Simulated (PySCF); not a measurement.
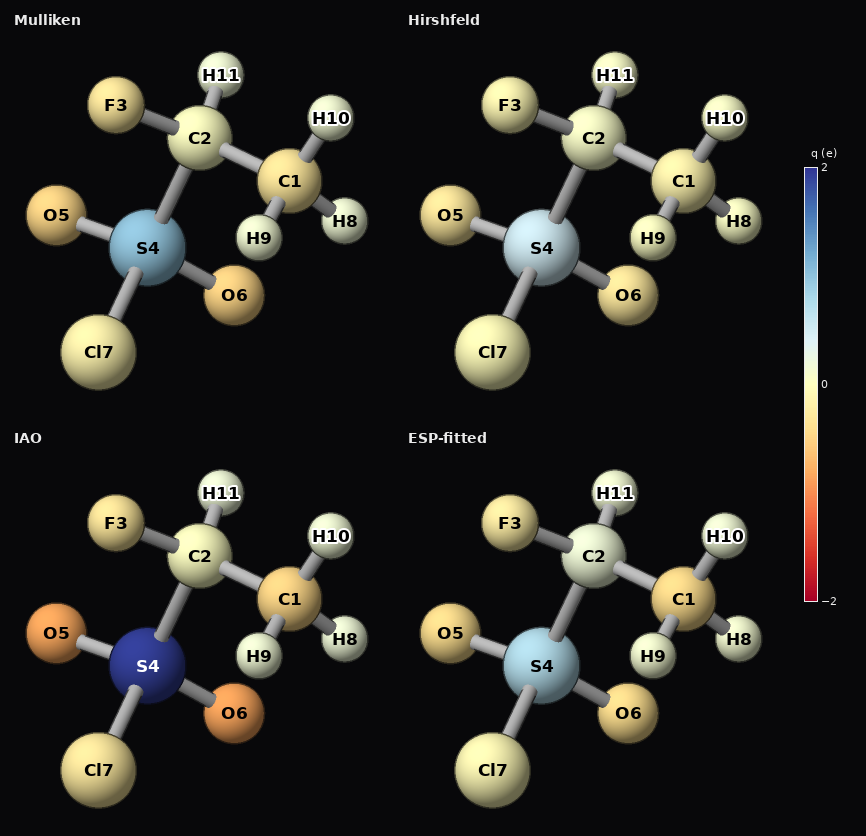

Atomic charges of one calculation by 4 schemes, on one colour scale. The computed structure is the end point of a GFN2-xTB optimisation. No frequency run is at hand to confirm it as a minimum. Computed with PBE0/pcSseg-1 (PySCF 2.14.0).

Question: Which scheme gives the most polar picture (largest mean size of the charges)?

Answer: The IAO charges are the largest in size here, and the Hirshfeld charges the smallest.

Question: On which atom do the schemes disagree most?

Answer: On S4 (from 0.51 to 1.93 e).

List the charges (e), one line for each set of equivalent atoms.

```
atom  Mulliken  Hirshfeld    IAO  ESP-fitted
  C1     −0.28      −0.13  −0.46       −0.42
  C2      0.03       0.07   0.02        0.18
  F3     −0.28      −0.08  −0.29       −0.21
  S4      0.96       0.51   1.93        0.73
  O5     −0.46      −0.28  −0.82       −0.39
  O6     −0.47      −0.28  −0.84       −0.40
 Cl7     −0.13      −0.04  −0.26       −0.08
  H8      0.16       0.05   0.18        0.13
  H9      0.15       0.04   0.17        0.14
 H10      0.15       0.06   0.17        0.17
 H11      0.17       0.07   0.18        0.15
```

Cost: the PBE0/pcSseg-1 NMR shielding run behind this (11 atoms in its input) took 14 s of wall time on one thread of Arm Neoverse V2, with a peak memory of 0.71 GiB. The host was shared, so the time is rough.
